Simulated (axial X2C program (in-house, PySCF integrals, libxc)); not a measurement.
## Relativistic diatomic calculation for YP⁺

System: YP⁺, single determinant with M_S = 1/2 and |Λ| = 0 (not the lowest found).
Method: PBE0, spin-free X2C-1e, Y dyall-cv3z, P dyall-v3z (cores contracted) (axial X2C program (in-house, PySCF integrals, libxc)).

**Input**
```
{"zs": [39, 15], "q": 1, "bas": ["dyall-cv3z", "dyall-v3z"], "levels": ["PBE0", "HF", "r2SCAN0"], "cc": true, "r0": 2.32, "thr": -2.0, "nmax": 90, "npts": 10, "nst": 2, "ntry": 6}
```

The line is the task of a batch: nuclear charges, charge, bases, the levels to run, a first guess of the distance and further settings. This report covers PBE0 without spin-orbit coupling. The log is that of the reference distance 2.385 Å, started from orbitals converged before.

The run was one of a batch that the task file lists, launched with:
```bash
python <driver script> task.json out
```

**Output**
```
spin-free X2C-1e  PBE0
basis functions 207  fitting functions 1028  grid points 5082
iter        total energy     max residual
   1      -3726.479168220     7.34e-05
   2      -3726.479168249     4.97e-05
   3      -3726.479168268     4.09e-05
   4      -3726.479168276     2.99e-05
   5      -3726.479168280     3.83e-06
converged
one-electron -5398.18015939  Coulomb 1675.10712868  exact exchange -32.75007779  xc functional -100.45424359  nuclear repulsion 129.79818381
```

**The points of the curve**

```csv
R (Å),E (hartree),"dipole (D; origin at the first atom, positive when the second is positive)",highest filled (eV),lowest empty (eV)
2.242,−3726.485129,−3.66,−10.70,−8.32
2.313,−3726.483689,−3.84,−10.52,−8.36
2.385,−3726.479168,−3.98,−10.35,−8.39
2.469,−3726.471037,−4.12,−10.16,−8.43
2.552,−3726.460937,−4.12,−9.97,−8.46
```

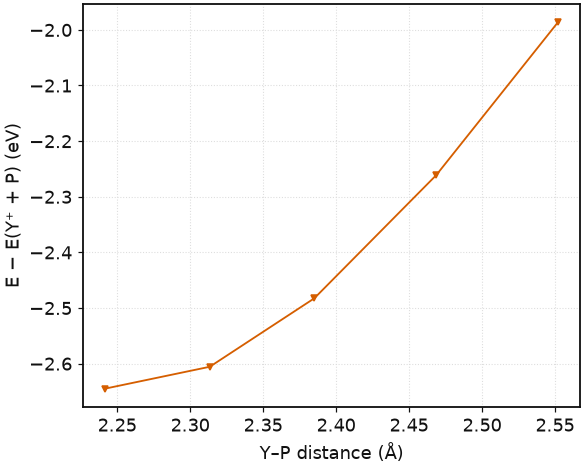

Figure 1. Energy at 5 bond lengths, for one set of occupations held fixed; the line joins the points. The lowest point is at 2.24 Å, the end of the range, so no minimum is bracketed. The lowest point lies 2.64 eV below Y⁺ + P.

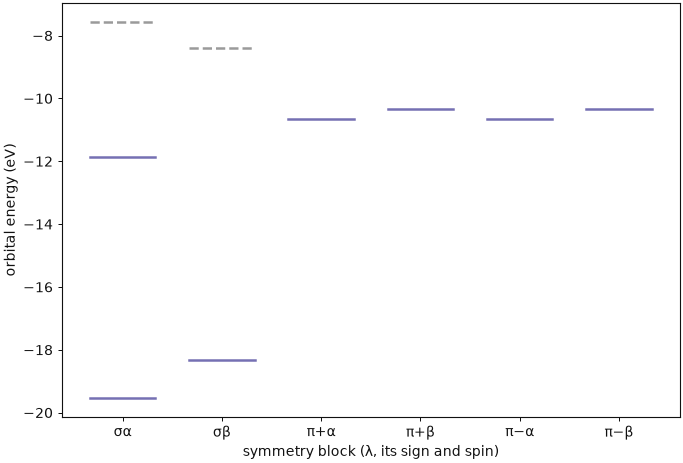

Figure 2. Orbital energies near the frontier at 2.38 Å, filled (solid) and empty (dashed); a label such as π−α means λ = −1 and α spin. The highest filled orbital (π−β; 50 % P p, 40 % Y d) lies at −10.35 eV, the lowest empty one (σβ; 50 % P p, 27 % Y s) at −8.39 eV.

**Summary**

- outcome: converged
- largest ⟨S²⟩ along the curve: 0.86
- hardware: 1 thread of Intel Xeon (Sapphire Rapids), 16 GiB of memory available, shared host
- wall time: 7.4 s
- peak memory: 0.96 GiB

**Remarks**

Limits: 5 of the 10 points asked for were kept.
